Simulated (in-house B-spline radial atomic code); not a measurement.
System: Am⁷⁺ (Z = 95, 88 electrons), configuration [Xe] 4f14 5d10 5f3 6s2 6p5 (high spin). All runs are scalar-relativistic, spin-polarised and spherical, computed with an in-house B-spline radial code (spin-free X2C). Hartree-Fock is the average over the configuration. Wanted, and plotted below: the eigenvalue (eV) of the 5f up orbital by 5 methods.

The deepest is Hartree-Fock (−104.0) and the shallowest exchange-only LDA (−93.67), a spread of 10.3 eV. In order (eV): Hartree-Fock (−104.0), BP86 (−95.30), RPBE (−95.22), r2SCAN (−95.20), exchange-only LDA (−93.67). On the whole, exact exchange removes self-interaction and deepens occupied levels.

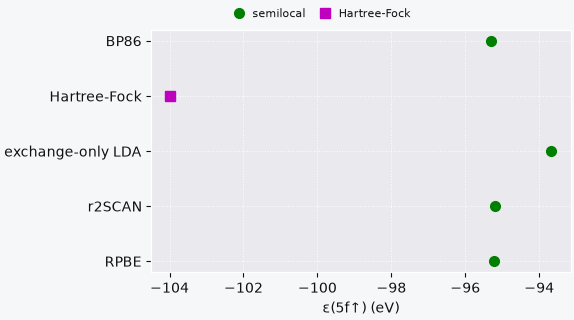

Cost: 5 timed runs behind this took 0.29 to 0.69 s of wall time each (median 0.4 s), on one thread (processor not recorded).
